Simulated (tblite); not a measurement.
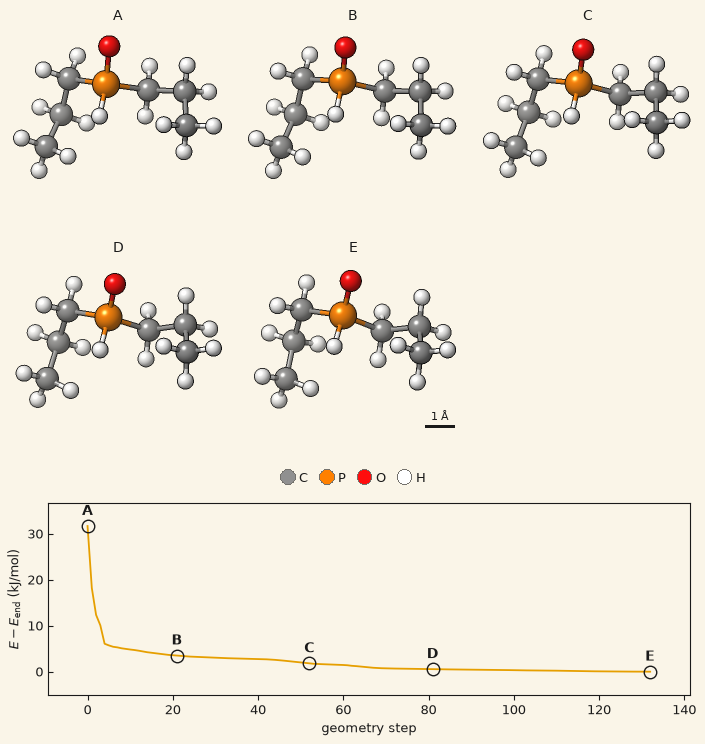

Frames of a relaxation of C$_{6}$H$_{15}$OP, marked on the history of the run. Style: ball-and-stick. Shown at a tilt.

These are results of tblite 0.8.0, GFN2-xTB geometry optimisation, gas phase, not measurements. 

What happens along the run?

The atom that moves furthest after the best rigid fit is an H atom (0.55 Å). By element the largest moves are H 0.55 Å, C 0.32 Å, O 0.25 Å, P 0.07 Å. Among the contacts that change: O–P 1.529 → 1.466 Å, C–P 1.821 → 1.835 Å, C–H 1.079 → 1.092 Å, H–P 1.406 → 1.394 Å. Bond angles that change, for instance: C–P–H 110.8° → 104.5°, O–P–C 108.0° → 114.0°, C–P–H 111.0° → 105.5°. Over 132 geometry steps the energy falls by 31.7 kJ/mol. From step 0 to 21: an H atom moves most (0.15 Å), energy −28.2 kJ/mol. From step 21 to 52: an H atom moves most (0.27 Å), energy −1.71 kJ/mol. From step 52 to 81: an H atom moves most (0.24 Å), energy −1.26 kJ/mol. From step 81 to 132: an H atom moves most (0.22 Å), energy −0.55 kJ/mol.

```json
{"step": "0", "E − E(0), kJ/mol": "0.00"}
{"step": "1", "E − E(0), kJ/mol": "-13.48"}
{"step": "2", "E − E(0), kJ/mol": "-19.32"}
{"step": "3", "E − E(0), kJ/mol": "-21.60"}
{"step": "4", "E − E(0), kJ/mol": "-25.60"}
{"step": "5", "E − E(0), kJ/mol": "-25.96"}
{"step": "6", "E − E(0), kJ/mol": "-26.26"}
{"step": "7", "E − E(0), kJ/mol": "-26.39"}
{"step": "8", "E − E(0), kJ/mol": "-26.60"}
{"step": "9", "E − E(0), kJ/mol": "-26.73"}
{"step": "10", "E − E(0), kJ/mol": "-26.86"}
{"step": "16", "E − E(0), kJ/mol": "-27.67"}
{"step": "23", "E − E(0), kJ/mol": "-28.33"}
{"step": "29", "E − E(0), kJ/mol": "-28.61"}
{"step": "36", "E − E(0), kJ/mol": "-28.82"}
{"step": "42", "E − E(0), kJ/mol": "-28.99"}
{"step": "49", "E − E(0), kJ/mol": "-29.57"}
{"step": "55", "E − E(0), kJ/mol": "-30.05"}
{"step": "61", "E − E(0), kJ/mol": "-30.29"}
{"step": "68", "E − E(0), kJ/mol": "-30.89"}
{"step": "74", "E − E(0), kJ/mol": "-31.02"}
{"step": "81", "E − E(0), kJ/mol": "-31.13"}
{"step": "87", "E − E(0), kJ/mol": "-31.20"}
{"step": "93", "E − E(0), kJ/mol": "-31.25"}
{"step": "100", "E − E(0), kJ/mol": "-31.36"}
{"step": "106", "E − E(0), kJ/mol": "-31.43"}
{"step": "113", "E − E(0), kJ/mol": "-31.52"}
{"step": "119", "E − E(0), kJ/mol": "-31.60"}
{"step": "126", "E − E(0), kJ/mol": "-31.66"}
{"step": "132", "E − E(0), kJ/mol": "-31.68"}
```

Time and hardware: the GFN2-xTB geometry optimisation behind this (23 atoms in its input) took 0.92 s on one thread of AMD EPYC 9R45, with a peak memory of 0.18 GiB. The host was shared with other jobs, which can slow a run.
